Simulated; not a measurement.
# WS2 (2H monolayer): converging the G0W0 gap

Wanted: a G0W0 gap for WS2 (2H monolayer) that is converged in bands and cutoff, or an estimate of the limit.

Main program and level: unnamed code; G0W0 on PBE, plane waves, PAW.

## Step 1: Set-up

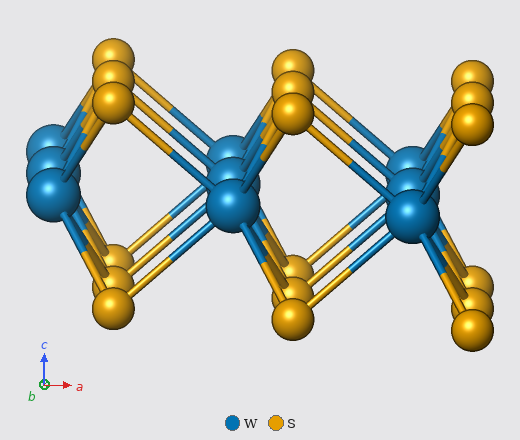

The starting structure, seen nearly edge on (tungsten blue, sulfur orange). 3×3×1 cells are drawn.

The cell holds 3 atoms: 1 W and 2 S. Its edges and angles: a = 3.160 Å, b = 3.160 Å, c = 29.500 Å, α = 90.0°, β = 90.0°, γ = 120.0°. Vacuum lies along c.

The structure was relaxed with PBE-D3(BJ). The runs that relaxed it are not among those shown. Spin-orbit coupling is left out unless a step names it. The default PAW set here is soft_1. Its files were made with PBE. The Coulomb interaction is cut off across the vacuum.

## Step 2: 204 empty bands, screening to 50 eV

Now the one-shot GW correction: screening in the RPA, then the self-energy of the levels asked for.

Contents of input.yaml:

```yaml
crystal:
  lattice:
    - [3.1595844347, 0.0, 0.0]
    - [-1.5797922173, 2.7362803858, 0.0]
    - [0.0, 0.0, 29.5]
  atoms:
    - { symbol: W, position: [0.3333333333, 0.6666666667, 0.5] }
    - { symbol: S, position: [0.6666666667, 0.3333333333, 0.5534269388] }
    - { symbol: S, position: [0.6666666667, 0.3333333333, 0.4465730612] }
  periodic: [true, true, false]
kpoints:
  mp_grid: { grid: [9, 9, 1] }
hamiltonian:
  xc: pbe
  pseudopotentials: { kind: paw, paw: { folder: "./paw" } }
scf:
  occupations: { method: fixed }
gw:
  n_empty_bands: 204
  ecut_chi: 50
  qp_bands: [v2, c2]
  qp_kpoints: band_edges
  screening: { model: contour_deformation }
```

On the command line:

```console
$ dft run input.yaml --threads 3 --pin off --max-ram 92160MiB --backend cuda --events-out ev --progress --plain --runs-dir out --devices 1 --max-vram 13GiB
```

Numbers of over 12 decimals in the logs are rounded to 6 here.

Log:

```text
GPUs: using 1 of 1 available (devices: 1).
Engine: dft, x86_64-unknown-linux-gnu
Pseudopotentials: kind: paw
Pseudopotential: W, paw, valence charge 14, recommended cutoff 420 eV (normal), <dir>
Pseudopotential: S, paw, valence charge 6, recommended cutoff 420 eV (normal), <dir>
Functional definition: PBE
  parameter kappa = 0.804
  parameter beta = 0.066725
  exchange = pbe_x(kappa = kappa, mu = beta*pi^2/3)
  correlation = pbe_c(beta = beta)
device memory: the entry about to start is reckoned to put 1.1 GiB on a device that reports 52.7 GiB free (of which the cap on the GPU budget leaves the run 13.0 GiB)
GPU FFT provider: cuFFT
GPU libraries: cuBLAS 13.8.2, cuFFT 12.4.0, cuSOLVER 12.3.4
Crystal: 3 atoms, lattice volume = 255.043 Å³
Basis set: ecut = 420 eV, 4935 PW (Γ)
Bands: 17, of which v1, the nominal top of the filled ones, is band 13 counted from 1 (12 counted from 0)
Symmetry: 12 space group operations
Space group: P-6m2 (ITA 187), of the structure as read, at distance tolerance 6.3e-5 Å
k-points: 12 of 81 (time reversal used)
Non-local potential: W, projectors of the file, l = 0: 3, l = 1: 2, l = 2: 2, l = 3: 1
Non-local potential: S, projectors of the file, l = 0: 2, l = 1: 2, l = 2: 1
PAW form: soft (Blöchl's): semilocal exchange-correlation on the pseudo side does not see the compensation charge
PAW one-centre angular grid: W, 590 points (default); XC on 64 Gauss nodes
PAW one-centre angular grid: S, 110 points (default); XC on 64 Gauss nodes
Initial density: superposition of atomic densities (neutral atoms: chi_scale 0, normalization atom)
Initial wavefunctions: pseudopotential atomic-orbital guess
GPU buffer pool allocated for 115200 grid points (all kernels)
GPU transforms: local potential and band sums: pruned to the plane-wave sphere, on 24×24×200
Functional: x = pbe(κ = 0.804, μ = 0.219515), c = pbe(β = 0.066725)
SCF iter   1: F=—  HF=-12192.943237 eV  |F-HF|=—  |Δ(HF+E_count)|=         —  Δρ=2.15e-2  dr2=1.35e0  ethr=3.10e-3  ⟨swp⟩=8.0  Hψ=1501  notcnv=0  defer=18
preconditioner: auto → none  [insulator: Δε(μ)=1.923 eV  Ē_g=9.089 eV  n_scr=16 (ndim 8)  ℏωp=9.9 eV  f_vac=0.756  ε∞_Penn≈2.2]
SCF iter   2: F=—  HF=-12192.564569 eV  |F-HF|=—  |Δ(HF+E_count)|=   3.79e-1  Δρ=9.22e-3  dr2=2.32e-1  ethr=3.10e-3  ⟨swp⟩=4.4  Hψ=629  notcnv=0  defer=22
SCF iter   3: F=—  HF=-12192.593362 eV  |F-HF|=—  |Δ(HF+E_count)|=   2.88e-2  Δρ=7.59e-3  dr2=4.26e-1  ethr=8.94e-4  ⟨swp⟩=4.7  Hψ=487  notcnv=0  defer=23
SCF iter   4: F=—  HF=-12192.527072 eV  |F-HF|=—  |Δ(HF+E_count)|=   6.63e-2  Δρ=3.42e-3  dr2=1.87e-2  ethr=8.94e-4  ⟨swp⟩=4.1  Hψ=448  notcnv=0  defer=23
SCF iter   5: F=—  HF=-12192.526401 eV  |F-HF|=—  |Δ(HF+E_count)|=   6.71e-4  Δρ=6.60e-4  dr2=3.10e-3  ethr=7.18e-5  ⟨swp⟩=3.7  Hψ=441  notcnv=0  defer=24
SCF iter   6: F=—  HF=-12192.525895 eV  |F-HF|=—  |Δ(HF+E_count)|=   5.05e-4  Δρ=2.34e-4  dr2=1.17e-4  ethr=1.19e-5  ⟨swp⟩=4.2  Hψ=443  notcnv=0  defer=24
SCF iter   7: F=—  HF=-12192.525908 eV  |F-HF|=—  |Δ(HF+E_count)|=   1.22e-5  Δρ=6.54e-5  dr2=2.82e-5  ethr=4.49e-7  ⟨swp⟩=3.8  Hψ=481  notcnv=0  defer=23
SCF iter   8: F=—  HF=-12192.525901 eV  |F-HF|=—  |Δ(HF+E_count)|=   6.71e-6  Δρ=2.87e-5  dr2=5.63e-6  ethr=1.08e-7  ⟨swp⟩=3.2  Hψ=392  notcnv=0  defer=22
SCF iter   9: F=—  HF=-12192.525900 eV  |F-HF|=—  |Δ(HF+E_count)|=   1.05e-6  Δρ=8.80e-6  dr2=5.65e-7  ethr=2.16e-8  ⟨swp⟩=3.8  Hψ=433  notcnv=0  defer=22
SCF iter  10: F=-12192.525900 eV  HF=-12192.525900 eV  |F-HF|=1.59e-8  |Δ(HF+E_count)|=   6.75e-8  Δρ=1.82e-6  dr2=1.77e-8  ethr=3.85e-10  ⟨swp⟩=13.7  Hψ=1476  notcnv=0
SCF 1 converged in 10 iterations: F = -12192.525900 eV  dr2 = 1.77e-8
  greatest PAW one-centre occupation: 0.999 electrons in one spin orbital (limit 2), on the W atom at site 0 (counted from 0), in its partial waves of l = 0
device memory: the entry about to start is reckoned to put 1.2 GiB (of the 1.3 GiB reckoned in all, the device holds 0.1 GiB already) on a device that reports 56.9 GiB free (of which the cap on the GPU budget leaves the run 12.9 GiB)
NSCF: frozen V_eff on 12 k-points, pencils in batches of 32, up to order 68
the band table was solved once the SCF had ended and its energy, with any forces and stress, was formed, with the checks that follow a solve (1977 applications of the Hamiltonian). They found nothing against the state; the energy, forces and stress were not computed again (output.eigenvalues in the input reference)
device memory: the entry about to start is reckoned to put 4.9 GiB on a device that reports 64.3 GiB free (of which the cap on the GPU budget leaves the run 13.0 GiB)
NSCF: frozen V_eff on 12 k-points
G₀W₀ screening: q 1/12
[... further progress lines ...]
device memory: the entry about to start is reckoned to put 0.6 GiB on a device that reports 57.2 GiB free (of which the cap on the GPU budget leaves the run 13.0 GiB)
NSCF: frozen V_eff on 1 k-points
SCF converged after 10 iterations
Free energy (F): -12192.525900 eV
Harris-Foulkes:  -12192.525900 eV  (|F-HF|=1.59e-8)
Internal energy: -12192.525900 eV  (E = F + TS)
E sigma→0 (E₀):  -12192.525900 eV
Fermi energy:    -5.685076 eV
--- Per-component energies (eV) ---
  E_band       = -622.086923
  E_kinetic    = 634.168138
  E_local      = -43534.989846  (includes V_loc(G=0)·N_el)
  E_nonlocal   = 43.788735
  E_hartree    = 21406.751984
  E_xc         = -445.880677
  E_vxc        = -397.322318  (∫ρ·V_xc dr)
  E_paw        = -9794.687502  (= ΣΔE_a)
  E_vpaw       = -181.246473  (= ΣTr[D̂ρ^β])
  E_aug_tail   = 0.000155  (compensation charges beyond the density's cutoff)
  E_ewald      = 19498.323112
  E_smearing   = -0.000000  (= −TS)
  E_closure    = -0.000000  (closes the sum)
  Σ components = -12192.525900   (vs F -12192.525900, Δ=0.00e0)
--- Band table (eV; the first three rows and the last of 12) ---
  k-point 0: bands = [... 9 lower, -7.8797, -7.2530, -7.2530, -5.8175, -2.7457, -2.7457, -2.6141, -2.6141]
  k-point 1: bands = [... 9 lower, -8.2984, -7.5648, -7.0597, -5.9175, -3.0745, -2.8798, -2.7877, -2.3818]
  k-point 2: bands = [... 9 lower, -8.1892, -7.7853, -7.2770, -6.4189, -3.4314, -3.0664, -2.6304, -1.6878]
  k-point 11: bands = [... 9 lower, -9.5817, -8.9740, -8.1156, -5.6851, -3.7650, -2.3912, -1.6123, -0.0442]
--- G₀W₀: contour deformation, 6 samples at zero and on the imaginary axis and 3 off it, 81 q-points, 204 empty bands' worth ---
  eigenvalues of the whole cell's RPA ε∞ on this k-mesh (on a slab, of 1 + 4πα/V) = 1.1677, 3.6356, 3.6356; static W/v taken at q = 0 is 0.489864
  gw.qp_kpoints: band_edges: 10 of 12 stored k-points solved, in 1 pass; an edge of the gap read off the rows below is read off those points alone
    valence top: of the k-points left out ik 8 came nearest to being solved in a further pass, in band 13 (counted from 1, as in the quasiparticle table): it holds the edge there only if its correction is more favourable than any solved in that band by at least 0.578 eV; those differ by 0.187 eV
    conduction bottom: of the k-points left out ik 7 came nearest to being solved in a further pass, in band 14 (counted from 1, as in the quasiparticle table): it holds the edge there only if its correction is more favourable than any solved in that band by at least 0.516 eV; those differ by 0.172 eV
    ik  band        ε_KS         Σx   Σc(E_QP)       V_xc       Z   E_QP_lin       E_QP  E_QP is
     0    12     -7.2530   -20.2139     1.8685   -18.3079  0.7411    -7.2906    -7.2905  root
     0    13     -5.8175   -18.1772     1.0319   -17.0573  0.7447    -5.9056    -5.9054  root
     0    14     -2.7457   -13.6910    -3.7148   -18.3336  0.7446    -1.7935    -1.8178  root
     0    15     -2.7457   -13.6910    -3.7148   -18.3336  0.7446    -1.7935    -1.8178  root
     1    12     -7.0597   -18.7598     2.2532   -16.2954  0.7415    -7.2719    -7.2708  root
     1    13     -5.9175   -18.5673     1.1052   -17.3939  0.7433    -5.9858    -5.9856  root
     1    14     -3.0745   -13.1493    -3.4335   -17.3975  0.7420    -2.2409    -2.2599  root
     1    15     -2.8798   -13.6185    -3.7678   -18.2932  0.7498    -1.9506    -1.9729  root
     2    12     -7.2770   -18.2575     2.5543   -15.4069  0.7349    -7.5756    -7.5733  root
     2    13     -6.4189   -18.9759     1.3440   -17.5711  0.7380    -6.4798    -6.4797  root
     2    14     -3.4314   -12.7976    -3.3967   -16.9500  0.7487    -2.6608    -2.6757  root
     2    15     -3.0664   -14.4398    -3.5324   -18.8436  0.7376    -2.1729    -2.1950  root
     3    12     -7.2350   -19.5400     2.2962   -17.1094  0.7367    -7.3699    -7.3694  root
     3    13     -6.9262   -18.5846     1.5754   -16.8947  0.7338    -7.0410    -7.0407  root
     3    14     -3.1030   -13.5774    -3.6983   -18.0720  0.7417    -2.2883    -2.3067  root
     3    15     -3.0668   -15.3964    -3.7925   -20.0807  0.7365    -2.1514    -2.1750  root
     4    12     -6.9352   -19.0726     2.2761   -16.6438  0.7412    -7.0885    -7.0879  root
     4    13     -6.7210   -18.1322     1.6497   -16.3006  0.7420    -6.9038    -6.9030  root
     4    14     -2.7941   -16.5224    -4.1467   -21.5907  0.7300    -1.8443    -1.8725  root
     4    15     -2.4841   -14.7940    -4.1711   -19.8040  0.7266    -1.6180    -1.6453  root
     5    12     -6.9415   -18.5897     2.3953   -15.9514  0.7414    -7.1858    -7.1844  root
     5    13     -6.2144   -19.0486     1.2610   -17.7374  0.7398    -6.2646    -6.2646  root
     5    14     -3.4631   -12.8877    -3.3141   -16.9711  0.7483    -2.6784    -2.6937  root
     5    15     -3.0071   -14.0047    -3.5651   -18.4246  0.7385    -2.1308    -2.1523  root
[...]
10    12     -7.8655   -19.4079     2.8667   -16.2791  0.7187    -8.1299    -8.1276  root
    10    13     -6.0678   -18.7878     0.9980   -17.7605  0.7448    -6.0971    -6.0971  root
    10    14     -3.2672   -15.7409    -3.4831   -20.0721  0.7413    -2.3998    -2.4191  root
    10    15     -2.1890   -12.4885    -4.1018   -17.4593  0.7422    -1.2959    -1.3200  root
    11    12     -8.1156   -19.8639     2.9766   -16.6437  0.7093    -8.3612    -8.3591  root
    11    13     -5.6851   -18.8195     0.6746   -18.1494  0.7480    -5.6805    -5.6805  root
    11    14     -3.7650   -15.8389    -3.2212   -19.9093  0.7493    -2.8994    -2.9158  root
    11    15     -2.3912   -12.1302    -4.0249   -17.0042  0.7459    -1.5207    -1.5422  root
```

It took 27 s on 1 × NVIDIA H100 80GB HBM3 (shared by 6 runs) with 3 threads of AMD EPYC 7R13 (Zen 3), shared host; peak memory 1.4 GiB; 24 s of CPU time.

In the SCF lines HF is the Harris–Foulkes energy and dr2 the Hartree energy of the density residual, in eV; the loop may stop once dr2 is under the threshold and the program's other checks hold. Hψ counts applications of the Hamiltonian.

Numbers from this step:

| Item | Value |
| --- | --- |
| bands summed | 217 |
| plane waves in the screening matrix | 197 |
| q-points in the mesh | 81 |
| G0W0 gap on the mesh | 2.765 eV |
| k of the valence top | 0.3333, 0.3333, 0 |
| k of the conduction bottom | 0.3333, 0.3333, 0 |
| starting gap on the mesh | 1.920 eV |
| Z at the valence top | 0.7480 |
| Z at the conduction bottom | 0.7493 |
| least direct G0W0 gap on the computed points | 2.765 eV |

The gap on the mesh goes from 1.92 eV to 2.76 eV, a correction of +0.84 eV. Between the two edge states, bare exchange in place of the xc potential would open the gap by 4.74 eV, and correlation takes back 3.90 eV.

## Step 3: 494 empty bands, screening to 90 eV

Bands and screening cutoff are moved together, since each hides the error of the other.

input.yaml, as its differences from that of step 2:

```diff
@@ -17,5 +17,6 @@
   occupations: { method: fixed }
+  convergence: { dr2_threshold: 1.0e-10 }
 gw:
-  n_empty_bands: 204
-  ecut_chi: 50
+  n_empty_bands: 494
+  ecut_chi: 90.0
   qp_bands: [v2, c2]
```

Log:

```text
GPUs: using 1 of 1 available (devices: 1).
[...]
GPU FFT provider: cuFFT
GPU libraries: cuBLAS 13.8.2, cuFFT 12.4.0, cuSOLVER 12.3.4
Crystal: 3 atoms, lattice volume = 255.043 Å³
Basis set: ecut = 420 eV, 4935 PW (Γ)
Bands: 17, of which v1, the nominal top of the filled ones, is band 13 counted from 1 (12 counted from 0)
[... 1 set-up line as in the run before ...]
[...]
k-points: 12 of 81 (time reversal used)
[...]
GPU buffer pool allocated for 115200 grid points (all kernels)
[...]
SCF iter   1: F=—  HF=-12192.943237 eV  |F-HF|=—  |Δ(HF+E_count)|=         —  Δρ=2.15e-2  dr2=1.35e0  ethr=3.10e-3  ⟨swp⟩=8.0  Hψ=1501  notcnv=0  defer=18
[...]
SCF iter  12: F=-12192.525900 eV  HF=-12192.525900 eV  |F-HF|=1.64e-11  |Δ(HF+E_count)|=  2.36e-11  Δρ=9.15e-8  dr2=1.40e-11  ethr=1.00e-12  ⟨swp⟩=13.2  Hψ=1490  notcnv=0
SCF 1 converged in 12 iterations: F = -12192.525900 eV  dr2 = 1.40e-11
[...]
NSCF: frozen V_eff on 12 k-points, pencils in batches of 32, up to order 68
[...]
NSCF: frozen V_eff on 12 k-points
G₀W₀ screening: q 1/12
[... further progress lines ...]
[...]
SCF converged after 12 iterations
Free energy (F): -12192.525900 eV
[...]
Internal energy: -12192.525900 eV  (E = F + TS)
E sigma→0 (E₀):  -12192.525900 eV
Fermi energy:    -5.685094 eV
[...]
--- Band table (eV; the first three rows and the last of 12) ---
  k-point 0: bands = [... 9 lower, -7.8796, -7.2530, -7.2530, -5.8175, -2.7457, -2.7457, -2.6141, -2.6141]
  k-point 1: bands = [... 9 lower, -8.2985, -7.5648, -7.0596, -5.9175, -3.0744, -2.8798, -2.7877, -2.3818]
  k-point 2: bands = [... 9 lower, -8.1891, -7.7853, -7.2769, -6.4189, -3.4314, -3.0664, -2.6304, -1.6878]
  k-point 11: bands = [... 9 lower, -9.5817, -8.9740, -8.1155, -5.6851, -3.7651, -2.3912, -1.6123, -0.0442]
[...]
0    12     -7.2530   -20.2139     1.5556   -18.3079  0.7355    -7.6063    -7.6034  root
     0    13     -5.8175   -18.1772     0.7686   -17.0573  0.7392    -6.1712    -6.1688  root
     0    14     -2.7457   -13.6910    -4.0042   -18.3336  0.7389    -2.0968    -2.1073  root
     0    15     -2.7457   -13.6910    -4.0042   -18.3336  0.7389    -2.0968    -2.1073  root
     1    12     -7.0596   -18.7598     1.9615   -16.2954  0.7361    -7.5687    -7.5624  root
     1    13     -5.9175   -18.5674     0.8347   -17.3939  0.7377    -6.2586    -6.2563  root
     1    14     -3.0744   -13.1494    -3.7114   -17.3975  0.7359    -2.5302    -2.5377  root
     1    15     -2.8798   -13.6186    -4.0405   -18.2932  0.7445    -2.2356    -2.2457  root
[...]
11    12     -8.1155   -19.8639     2.7009   -16.6438  0.7053    -8.6450    -8.6348  root
    11    13     -5.6851   -18.8196     0.3926   -18.1495  0.7429    -5.9639    -5.9626  root
    11    14     -3.7651   -15.8389    -3.5197   -19.9093  0.7429    -3.2081    -3.2144  root
    11    15     -2.3912   -12.1302    -4.2535   -17.0042  0.7414    -1.7602    -1.7709  root
```

Wall time 61 s (1 × NVIDIA H100 80GB HBM3 (shared by 6 runs) with 3 threads); peak memory 2.3 GiB; 70 s of CPU time.

Numbers from this step:

```
bands summed                                 : 507
plane waves in the screening matrix          : 543
q-points in the mesh                         : 81
G0W0 gap on the mesh                         : 2.748 eV
k of the valence top                         : 0.3333, 0.3333, 0
k of the conduction bottom                   : 0.3333, 0.3333, 0
starting gap on the mesh                     : 1.920 eV
Z at the valence top                         : 0.7429
Z at the conduction bottom                   : 0.7429
least direct G0W0 gap on the computed points : 2.748 eV
```

Against the run with 9×9×1 mesh, 204 empty bands, screening to 50 eV, the gap moves by −0.017 eV.

## Step 4: The runs together

Times are wall times on 1 × NVIDIA H100 80GB HBM3 (shared by 6 runs) with 3 threads of AMD EPYC 7R13 (Zen 3), shared host, good to a factor of about two.

| mesh | files | frequency | bands summed | cutoff (eV) | start (eV) | G0W0 (eV) | time | host memory (GiB) |
| --- | --- | --- | --- | --- | --- | --- | --- | --- |
| 9×9×1 | default PAW | contour deformation | 217 | 50 | 1.920 | 2.765 | 27 s | 1.4 |
| 9×9×1 | default PAW | contour deformation | 507 | 90 | 1.920 | 2.748 | 61 s | 2.3 |

How the two edges are built up, in eV (the quasiparticle level is the starting level plus Σx plus Σc less Vxc):

| run | edge | start | Σx | Σc | Vxc | Z | QP |
| --- | --- | --- | --- | --- | --- | --- | --- |
| 217 bands | valence top | -5.69 | -18.82 | 0.67 | -18.15 | 0.75 | -5.68 |
| 217 bands | conduction bottom | -3.77 | -15.84 | -3.22 | -19.91 | 0.75 | -2.92 |
| 507 bands | valence top | -5.69 | -18.82 | 0.39 | -18.15 | 0.74 | -5.96 |
| 507 bands | conduction bottom | -3.77 | -15.84 | -3.52 | -19.91 | 0.74 | -3.21 |

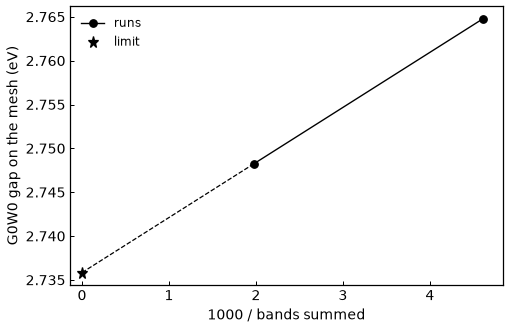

The gap against one over the number of bands; the dashed line carries the two highest rungs to the limit.

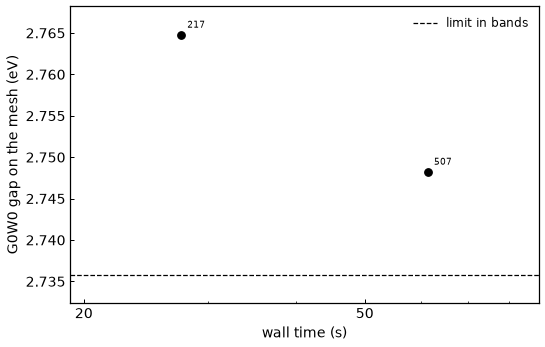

Result against wall time.

## Step 5: Outcome

```
217 bands, 50 eV                    : 2.765 eV
507 bands, 90 eV                    : 2.748 eV
estimated limit in bands and cutoff : 2.74 eV
mesh and start                      : 9×9×1, PBE
```

What this shows: A line in one over the bands through the two rungs gives 2.74 eV, −0.01 eV from the top rung; with two points alone it is an unchecked estimate. The rungs stand 0.03 eV (217 bands) and 0.01 eV (507 bands) from it. From 217 to 507 bands the gap moves by −0.02 eV while the time grows 2.2-fold. Σc changes by −0.28 eV at the valence top and −0.30 eV at the conduction bottom, so the levels themselves move more than the gap between them. The mesh in the plane is coarse for a sheet; gap and any exciton binding can still move on denser ones. The many-body steps are scalar-relativistic: spin-orbit coupling is not in them.

[Paths, hosts, dates, memory and timing lines, banners, echoed tables and standing remarks are left out of the program output.]

[Logs are printed without paths, hosts, clocks, repeated set-up lines and the standing remarks that a program may print on its own settings, such as how far it seeks lower states.]

[Runs of the session that timed out or met a known fault of the program may be left out.]

[Cells called generated may have been cut or substituted from an entry of the Crystallography Open Database or the Materials Project.]

[Hosts, paths, dates, database ids (printed as entryN), source tags and the programs' standing remarks are cut or masked in the printed files.]
